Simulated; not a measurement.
# BH₇N₂OSi (SMILES N[SiH2]B(N)O): what the fields show

Input

```
crystal:
  periodic: [false, false, false]
  atoms:
    - {symbol: N, position_ang: [-1.926884, 0.068208, -0.175817]}
    - {symbol: Si, position_ang: [-0.610667, 0.023682, 0.955873]}
    - {symbol: B, position_ang: [1.114564, -0.023670, -0.112566]}
    - {symbol: N, position_ang: [1.037759, -0.481430, -1.432202]}
    - {symbol: O, position_ang: [2.345431, 0.365000, 0.361852]}
    - {symbol: H, position_ang: [-2.858280, -0.128107, 0.157482]}
    - {symbol: H, position_ang: [-1.954691, 0.831335, -0.835315]}
    - {symbol: H, position_ang: [-0.587586, 1.151745, 1.949564]}
    - {symbol: H, position_ang: [-0.814856, -1.206309, 1.775537]}
    - {symbol: H, position_ang: [1.839786, -0.551502, -2.037852]}
    - {symbol: H, position_ang: [0.174478, -0.807638, -1.829474]}
    - {symbol: H, position_ang: [2.317847, 0.703586, 1.256920]}
basis:
  gaussian: {orbitals: def2-TZVPP}
hamiltonian: {xc: pbe0, dispersion: d4}
output: {orbitals: {seedname: orbitals}}
```

Command:

```sh
dft run in.yaml --threads 4 --pin off --events-out ev --progress --plain --max-ram 10444MiB
```

Geometry: PBE0-D4/def2-TZVP.

Method: RKS PBE0-D4/def2-TZVPP.

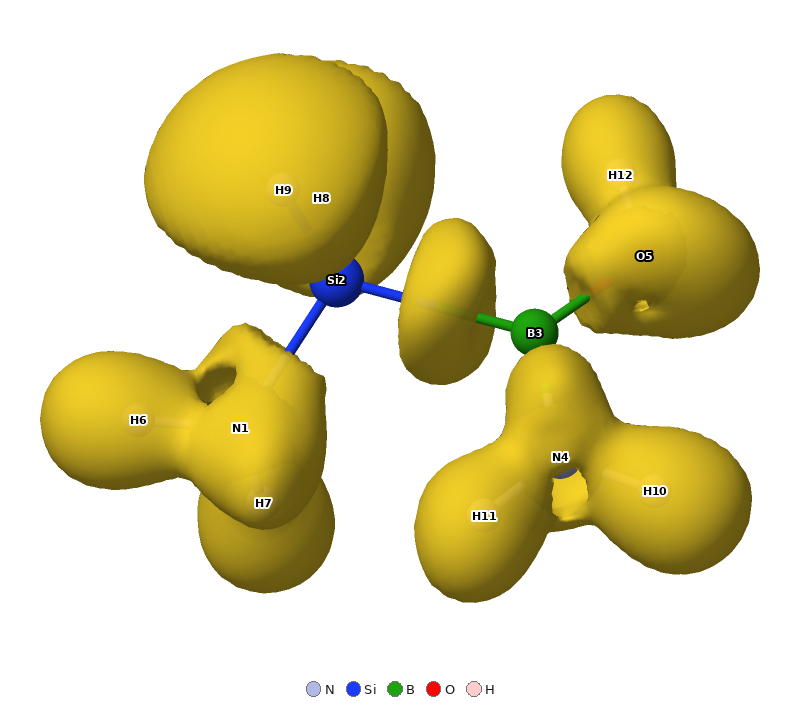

Figure 1. Isosurface of the electron localisation function at 0.75 (yellow), seen at a tilt. Core shells and regions of very low density are left out.

Q: What do the ELF domains correspond to?

A: The surface consists of one region between bonded B–Si atoms (shared pairs), two regions around hydrogen nuclei, two joined regions spread over several atoms (H, N), in which their bonds and any lone pairs are merged and one joined region spread over several atoms (H, O), in which their bonds and any lone pairs are merged.


B–O (1.38 Å): the ELF peaks at about 0.90 between the atoms (a short, strongly polar bond). B–N (1.40 Å): the ELF peaks at about 0.95 between the atoms (a polar covalent bond).

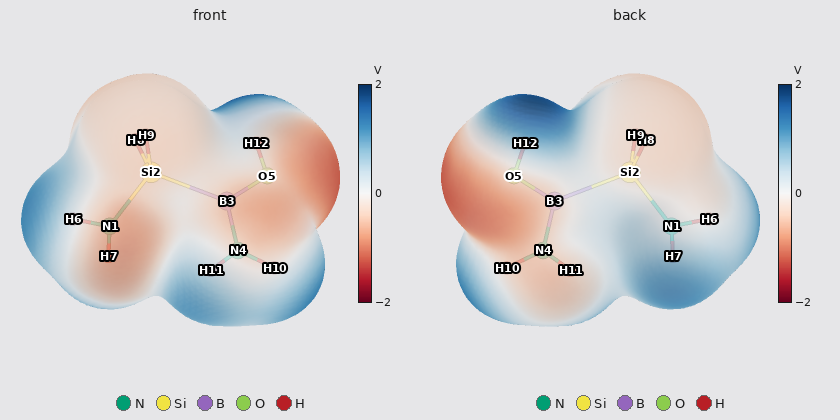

Figure 2. The electrostatic potential painted on the density surface at 0.001 e/bohr³, seen from the front and from behind; red is negative and blue positive.

Q: Describe the electrostatic potential map.

A: The most negative region (about −1.2 V) lies over O5, the most positive (about +1.8 V) over H12. O5 is a likely acceptor of a hydrogen bond.

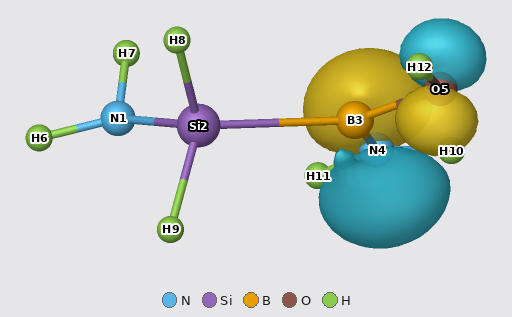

Figure 3. The HOMO−1 at ±0.2 Å⁻³ᐟ² (yellow and cyan are the two phases), seen from one side.

Q: What is the character of this orbital?

A: It lies mainly on N4 (about 55 %), O5 (about 15 %) and B3 (about 10 %). Its energy is −7.81 eV.

Cost: the PBE0-D4/def2-TZVPP single point behind this (12 atoms in its input) took 1.2 s of wall time on 4 threads of AMD EPYC 9R45. The host was shared, so the time is rough. The program was a development build.
